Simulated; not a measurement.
# TaC/GaN/TiC, plane by plane

A film of GaN between TaC and TiC, with empty space beyond the electrodes. The atoms were relaxed with PBE.

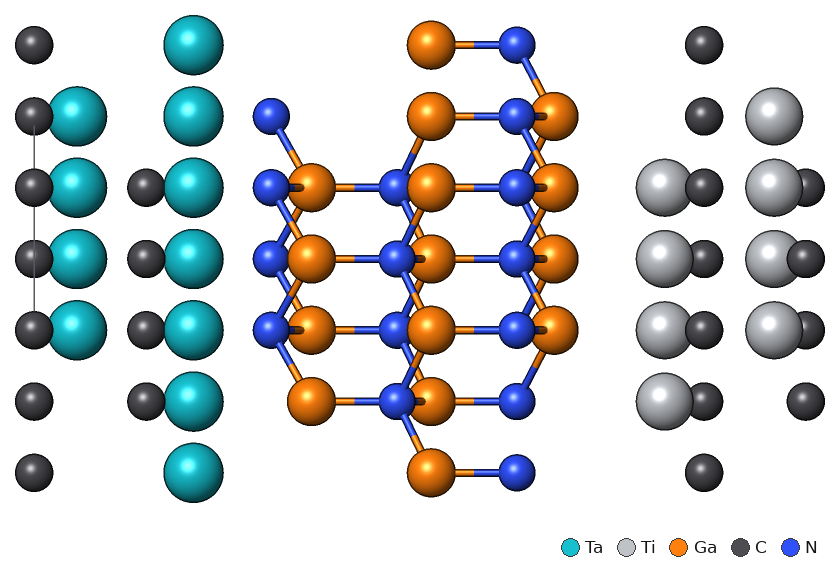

GaN has the zinc-blende structure here. Left to right the picture shows four planes of TaC, six planes that each hold Ga or N, and four planes of TiC. From its first to its last plane the GaN film measures 6.28 Å. Next to it the electrodes' nearest planes stand 1.73 Å away on the left and 2.46 Å on the right. To share one net in the plane, the materials are stretched (+) or compressed (−) along the interface: GaN by −1.5 % and TiC by +3.5 %.

```
plane  atoms  distance to the next (Å)
    1    1 C                      0.95
    2   1 Ta                      1.54
    3    1 C                      1.05
    4   1 Ta                      1.73
    5    1 N                      0.89
    6   1 Ga                      1.90
    7    1 N                      0.76
    8   1 Ga                      1.90
    9    1 N                      0.82
   10   1 Ga                      2.46
   11   1 Ti                      0.87
   12    1 C                      1.56
   13   1 Ti                      0.70
   14    1 C
```

Cost of the run (relaxation of atoms, PBE, Ta2Ti2Ga3C4N3, 14 atoms, k-mesh 8×8×1, cutoff 420 eV): 23 s of wall time on 4 threads of Intel Xeon Platinum 8488C (Sapphire Rapids), shared host.
